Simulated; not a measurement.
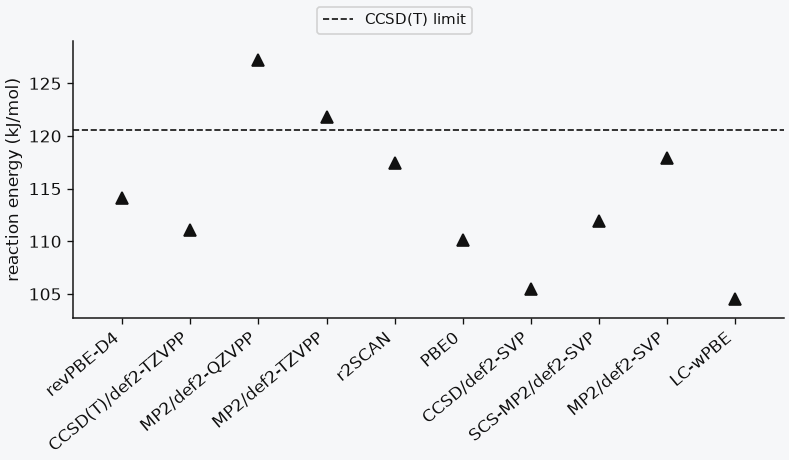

Electronic reaction energy of InHBr₂ ([Br][InH][Br]) + H₂ ([H][H]) → InH₂Br ([Br][InH2]) + HBr (Br) (SMILES in brackets) at several levels (functionals in def2-TZVPP unless a basis is named), isolated molecules at PBE0-D4 triple-zeta geometries, minima by their frequencies, no zero-point or thermal terms. The line is frozen-core CCSD(T) at the basis limit (MP2 extrapolated from triple and quadruple zeta, plus CCSD(T) less MP2 in a smaller set). No dispersion term is added to r2SCAN, PBE0 and LC-wPBE. The distance of CCSD(T)/def2-TZVPP, MP2/def2-QZVPP, MP2/def2-TZVPP, CCSD/def2-SVP, SCS-MP2/def2-SVP and MP2/def2-SVP to the limit includes basis error. Core potentials past Kr. The limit lies 9.5 kJ/mol from CCSD(T)/def2-TZVPP, so the line itself is uncertain by a part of that.

Question: What do zero-point energy and temperature add?

Answer: Zero-point change 2.7 kJ/mol; at 298.15 K and 1 bar the CCSD(T) limit plus thermal terms gives an enthalpy of reaction of 120.2 and a free energy of 114.3 kJ/mol (harmonic PBE0-D4 modes, ideal gas).

Question: Give the values.

Answer:
```
             level  kJ/mol  less CCSD(T) limit
         revPBE-D4   114.1                −6.5
CCSD(T)/def2-TZVPP   111.1                −9.5
    MP2/def2-QZVPP   127.2                 6.6
    MP2/def2-TZVPP   121.8                 1.3
            r2SCAN   117.5                −3.1
              PBE0   110.1               −10.5
     CCSD/def2-SVP   105.5               −15.1
  SCS-MP2/def2-SVP   112.0                −8.6
      MP2/def2-SVP   118.0                −2.6
           LC-wPBE   104.5               −16.1
     CCSD(T) limit   120.6                 0.0
```

Caveats: no scalar relativity up to krypton; outer-core shells are correlated without core-valence functions, which makes the correlated values less sure; spin-orbit coupling is left out, and with In it can shift these values.
